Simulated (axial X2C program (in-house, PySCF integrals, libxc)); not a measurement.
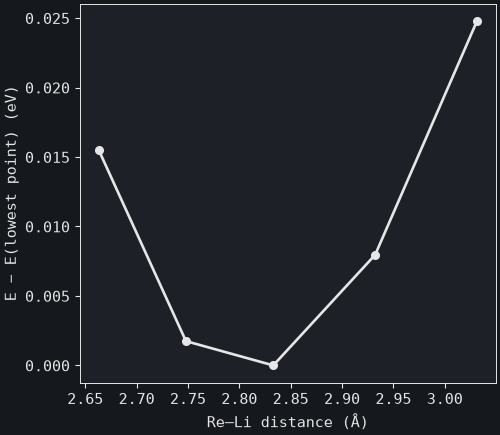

**Figure 1.** Energy at 5 bond lengths, for one set of occupations held fixed; the line joins the points. A polynomial of degree 3 through 5 points gives rₑ = 2.808 Å, ωₑ = 228.2 cm⁻¹ and Bₑ = 0.3161 cm⁻¹. The minimum lies 0.73 eV below Re + Li⁻, each computed as one determinant at the same level.

Run report: ReLi⁻, relativistic diatomic calculation

System: ReLi⁻, single determinant with M_S = 5/2 and |Λ| = 0.
Method: PBE0, spin-free X2C-1e, Re dyall-acv3z, Li dyall-av3z (cores contracted) (axial X2C program (in-house, PySCF integrals, libxc)).

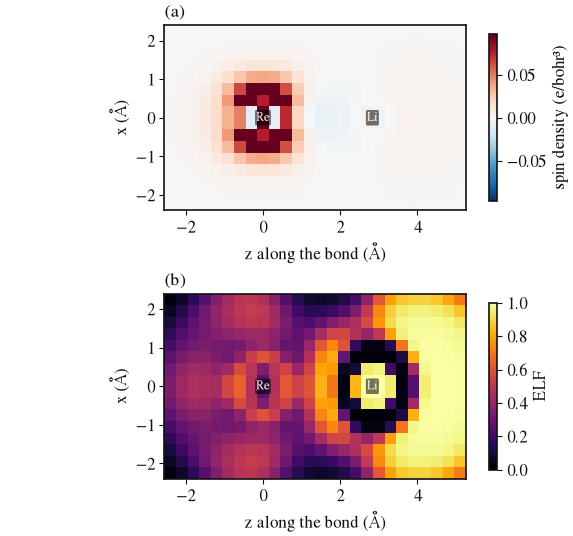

**Figure 2.** (a) spin density; (b) electron localisation function, in a plane that holds the axis, at 2.83 Å, on points 0.3 Å apart (one half computed, the other mirrored); the structure near the nuclei is finer than these points.

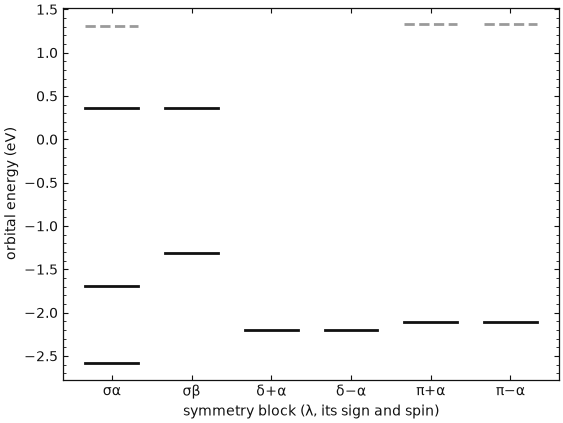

**Figure 3.** Orbital energies near the frontier at 2.83 Å, filled (solid) and empty (dashed); a label such as π−α means λ = −1 and α spin. The highest filled orbital (σα; 43 % Li s, 29 % Li p) lies at 0.36 eV, the lowest empty one (σα; 84 % Li p, 13 % Li s) at 1.31 eV. A filled level above zero is held only by the finite basis .

These pictures come from the run below.

Input:
```
{"zs": [75, 3], "q": -1, "bas": ["dyall-acv3z", "dyall-av3z"], "levels": ["PBE0", "HF", "PBEsol"], "cc": true, "r0": 2.64, "thr": -2.0, "nmax": 90, "npts": 10, "nst": 2, "ntry": 6}
```

The line is the task of a batch: nuclear charges, charge, bases, the levels to run, a first guess of the distance and further settings. This report covers PBE0 without spin-orbit coupling. The log is that of the reference distance 2.833 Å, started from orbitals converged before.

Launched within a batch (the task file carries these settings):
```bash
python <driver script> task.json out
```

Log:
```
spin-free X2C-1e  PBE0
basis functions 245  fitting functions 1136  grid points 5083
iter        total energy     max residual
   1     -16701.050293787     7.83e-05
   2     -16701.050293903     1.01e-04
   3     -16701.050294024     8.69e-05
   4     -16701.050294057     3.44e-05
   5     -16701.050294065     1.57e-05
converged
one-electron -23010.34543284  Coulomb 6605.78978893  exact exchange -83.31627797  xc functional -255.20621280  nuclear repulsion 42.02784061
```

The points of the curve:

```tsv
R (Å)	E (hartree)	dipole (D; origin at the first atom, positive when the second is positive)	highest filled (eV)	lowest empty (eV)
2.663	−16701.049724	−10.16	0.41	1.30
2.748	−16701.050230	−10.03	0.38	1.30
2.833	−16701.050294	−9.97	0.36	1.31
2.932	−16701.050002	−9.98	0.37	1.32
3.031	−16701.049383	−10.07	0.37	1.32
```

Key numbers:

- outcome: converged; a filled level lies above zero
- bond length rₑ: 2.808 Å
- ωₑ: 228.2 cm⁻¹
- energy at the minimum: −16701.05032 hartree
- depth below the fragments: 0.73 eV
- largest ⟨S²⟩ along the curve: 8.93
- hardware: 1 thread of Arm Neoverse V1, 24 GiB of memory available, shared host
- wall time: 13 s
- peak memory: 0.68 GiB

Remarks:

The highest filled level (PBE0, up to 0.41 eV) lies above zero. That is common for anions, where the functional's self-interaction leaves the outer electrons unbound; only the finite basis holds them, so such levels depend on it. Caveats: 5 of the 10 points asked for were kept.
